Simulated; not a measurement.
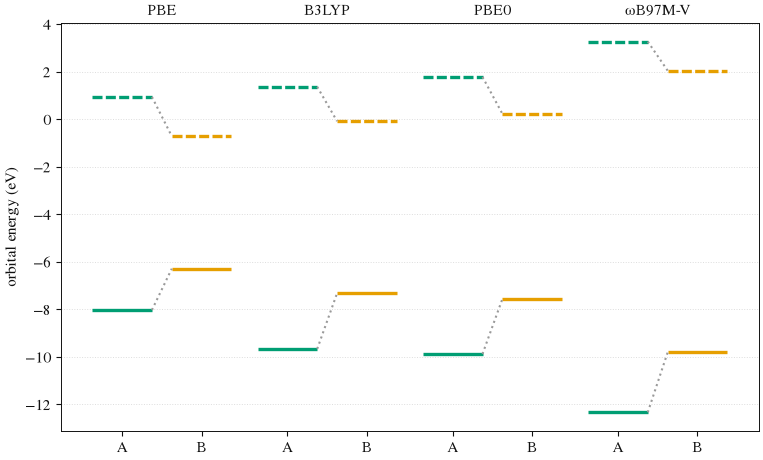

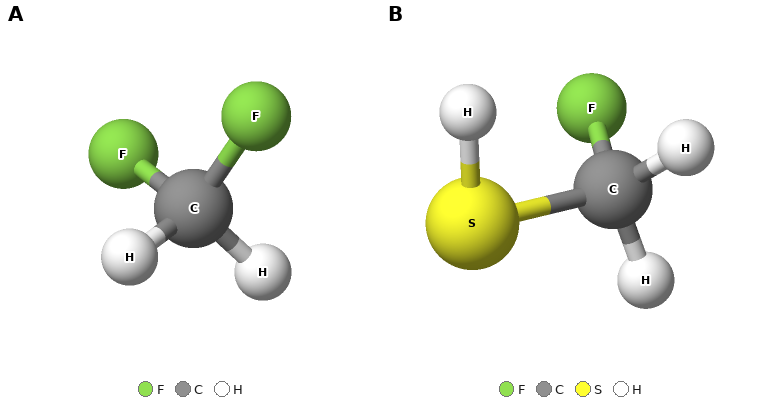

One change: A, CH₂F₂ (SMILES FCF), becomes B, CH₃FS (SMILES FCS). F on C is replaced by SH. HOMO (solid) and LUMO (dashed) computed in def2-TZVPP at PBE0-D4/def2-TZVP geometries, both minima by their frequencies, gas phase. Empty levels above zero depend strongly on the basis.

### What does the change do to HOMO and LUMO?

PBE: the HOMO rises by 1.74 eV, the LUMO falls by 1.66 eV, and the separation goes from 8.97 to 5.57 eV. B3LYP: the HOMO rises by 2.34 eV, the LUMO falls by 1.45 eV, and the separation goes from 11.03 to 7.24 eV. PBE0: the HOMO rises by 2.31 eV, the LUMO falls by 1.55 eV, and the separation goes from 11.66 to 7.80 eV. ωB97M-V: the HOMO rises by 2.52 eV, the LUMO falls by 1.22 eV, and the separation goes from 15.60 to 11.86 eV.

### Do the functionals agree on the effect?

They agree on the direction for both levels; the HOMO shift lies between 1.74 and 2.52 eV and the LUMO shift between −1.66 and −1.22 eV, while the separations themselves differ by up to 6.6 eV between functionals.
